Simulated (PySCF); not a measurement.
**CsBe (charge +1): density, localisation and related maps**

```xyz
2

Cs    0.0000    0.0000   -0.2407
Be    0.0000    0.0000    3.5503
```

Theory: PySCF 2.14.0, PBE0/jorge-DZP-DKH, spin-free X2C-1e, Gaussian nucleus, at a bond length of 3.791 Å.

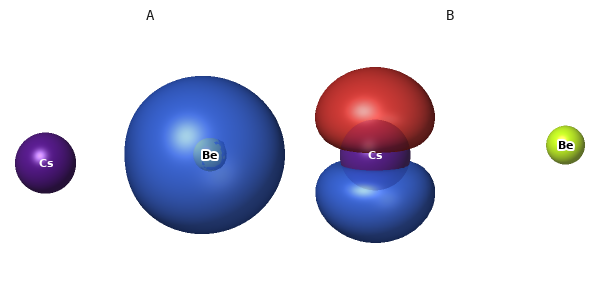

Figure 1. Two frontier orbitals, each drawn at the value that holds 80 % of its norm (blue and red are the two phases), in no order; of a degenerate pair one member is drawn.

Question: Label each orbital by symmetry, say whether it is occupied, and order them by energy.

Answer: Orbital B: π, occupied, −19.94 eV; almost wholly on Cs.
Orbital A: σ, occupied, −10.31 eV; mainly on Be (100 %).

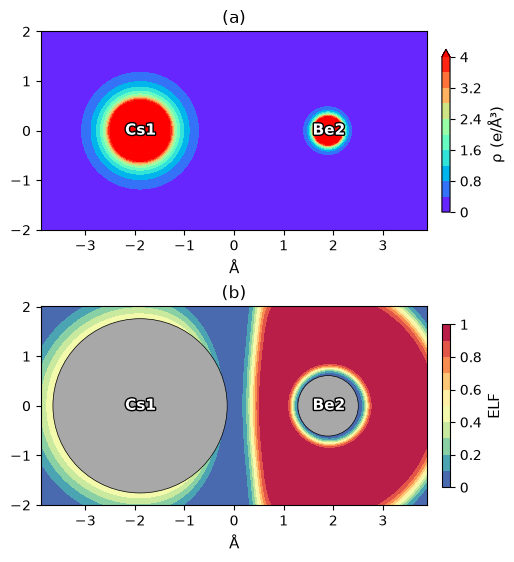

Figure 2. (a) electron density; (b) ELF on a plane that holds the molecular axis. Grey discs cover the atomic cores in the ELF map.

Question: Describe what can be read from this map.

Answer:
- Atoms in the plane: Cs and Be.
- Cs–Be (3.79 Å): the density is about 0.04 e/Å³ at the midpoint; the ELF is about 0.05 at the midpoint.

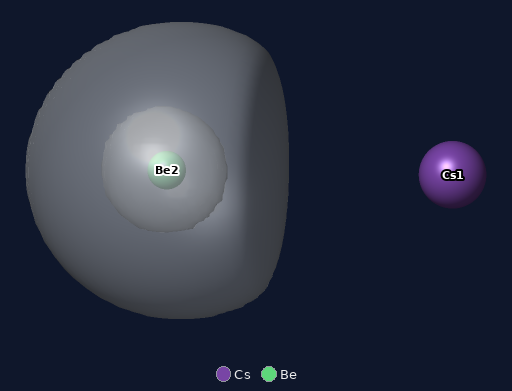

Figure 3. Isosurface of the ELF at 0.75 (grey), seen from one side. Only the valence region is drawn (cores and ρ < 0.01 e/Å³ removed).

Question: Describe the localisation domains.

Answer: At this value the surface marks out one region wrapped around Be (its valence shell).
